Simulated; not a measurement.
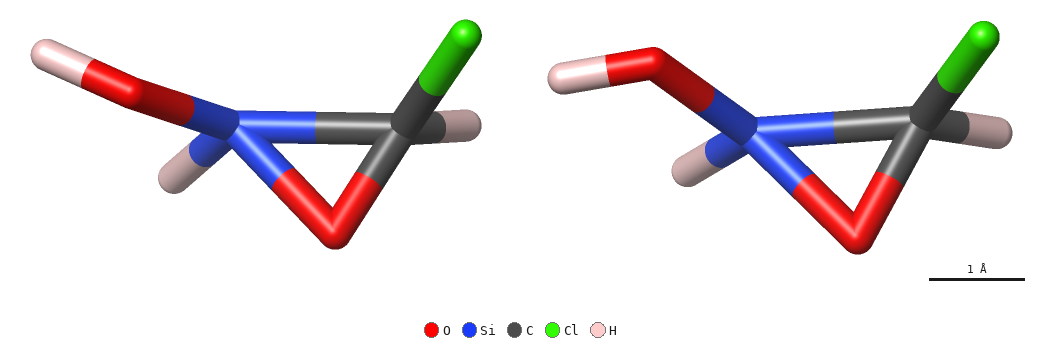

Two geometries of CH3ClO2Si, drawn at one scale. One is the start of a relaxation, the other its converged end. A stick model, seen from a free direction.

All numbers below come from an electronic-structure code, RKS PBE0-D4/def2-SVP. Set-up: no spin polarisation; force threshold 0.015 eV/Å; at most 40 steps.

Question: Which geometry has the lower energy?

Answer: The right one is the relaxed one. The run was meant to prepare an end point of a later path (torsion) calculation, from a guessed geometry; whether the relaxed structure still is that end point isn't judged here. Over 12 accepted moves (14 points after the start) the energy falls by 13.2 kcal/mol. Largest force component: 3.8 eV/Å at the start, 0.0069 eV/Å at the end. The line search rejected the trial steps at points 8, 11 of the run, counted from 0. The atom that moves furthest after the best rigid fit is an O atom (0.34 Å). By element the largest moves are O 0.34 Å, H 0.29 Å, C 0.08 Å, Si 0.08 Å, Cl 0.03 Å. Some distances before and after: C–O 1.343 → 1.438 Å, H–O 1.044 → 0.961 Å, O–Si 1.605 → 1.639 Å, C–Cl 1.805 → 1.773 Å. Bond angles that change, for instance: O–Si–O 108.9° → 119.3°, O–C–H 123.3° → 113.7°, Si–C–H 120.5° → 127.6°. Among other motions, torsion angles change about O–Si by about 45°.

Timing: the PBE0-D4/def2-SVP relaxation behind this (8 atoms in its input) took 39 s of wall time on 2 threads of Intel Xeon Platinum 8259CL (Skylake/Cascade Lake), with a peak memory of 0.21 GiB. Command: `dft run input.yaml --threads 2 --pin off --max-ram 3072MiB --backend cpu --events-out ev --progress --plain --runs-dir out`. The host was shared with other jobs. The program was a development build.
